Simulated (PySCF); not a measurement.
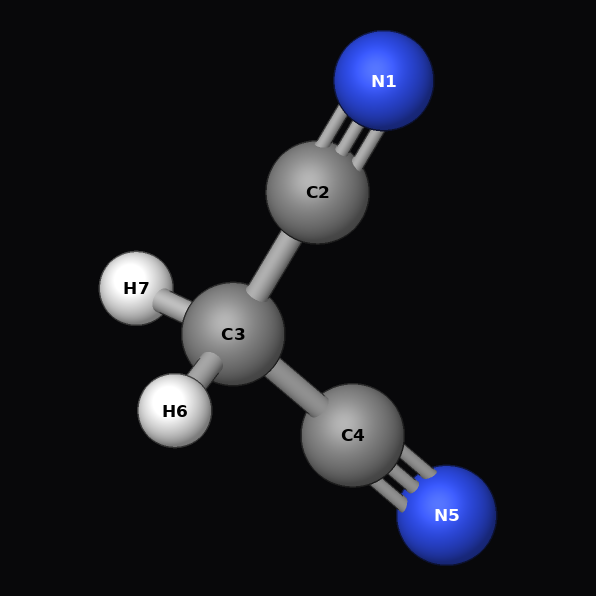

The questions are on ESP-fitted charges. Computed geometry: GFN2-xTB optimisation. No frequency run is at hand to confirm it as a minimum. Level of theory: PBE0/pcSseg-1, gas phase (PySCF 2.14.0).

Question: Which atom carries the highest charge (most positive or least negative)?

Answer: C2, C4 (0.49 e).

Question: And the lowest?

Answer: C3 (−0.56 e).

Give the ESP-fitted charges atom by atom.

```csv
atom,value (e)
N1,−0.45
C2,0.49
C3,−0.56
C4,0.49
N5,−0.46
H6,0.24
H7,0.24
```

Timing: the PBE0/pcSseg-1 NMR shielding run behind this (7 atoms in its input) took 8 s of wall time on one thread of Intel Xeon at 2.3 GHz, with a peak memory of 0.44 GiB. The host was shared with other jobs, which can slow a run.
